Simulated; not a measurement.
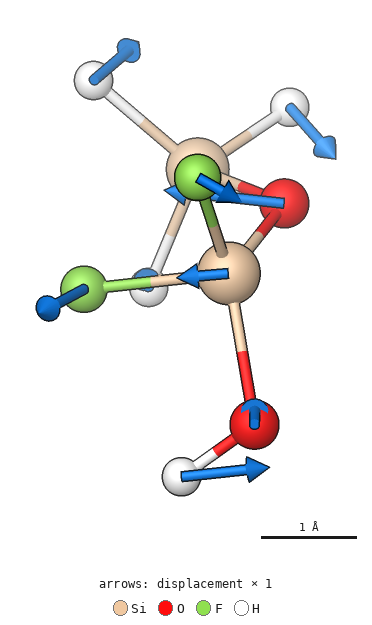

A relaxation of Si$_{2}$H$_{4}$O$_{2}$F$_{2}$. The starting structure is drawn; blue arrows show the displacements, at their true length. The two geometries are superimposed by the best rigid fit.

Style: ball-and-stick. Shown from a free direction.

These are results of an electronic-structure code, RKS PBE0-D4/def2-TZVP, not measurements. Set-up: force threshold 0.005 eV/Å; at most 200 steps.

Question: Describe the change and its energy.

Answer: Over 50 accepted moves (61 points after the start) the energy falls by 105.0 kJ/mol. The largest force component goes from 4 to 0.0046 eV/Å. The line search rejected the trial steps at points 7, 10, 14, 17, 31, 34, 40, 42 and more of the run, counted from 0. The forces were under the threshold at step 38 (counted from 0), but the run went on from there. An O atom moves most after the best rigid fit: 1.29 Å. By element the largest moves are O 1.29 Å, F 1.24 Å, H 1.05 Å, Si 0.57 Å. Among the contacts that change: O–Si 1.671 → 1.593 Å, F–Si 1.636 → 1.578 Å, O–Si 1.680 → 1.644 Å, O–Si 1.644 → 1.615 Å. Bond angles that change, for instance: Si–O–Si 125.1° → 148.8°, O–Si–F 94.9° → 110.0°, F–Si–O 96.8° → 111.1°. Among other motions, groups turn about O–Si by about 125°. The run took about 40 s of wall time on a shared GPU.

Hardware used: one NVIDIA H100 GPU, with 4 threads of AMD EPYC 7R13. The host and GPU were shared, and the program was a development build.
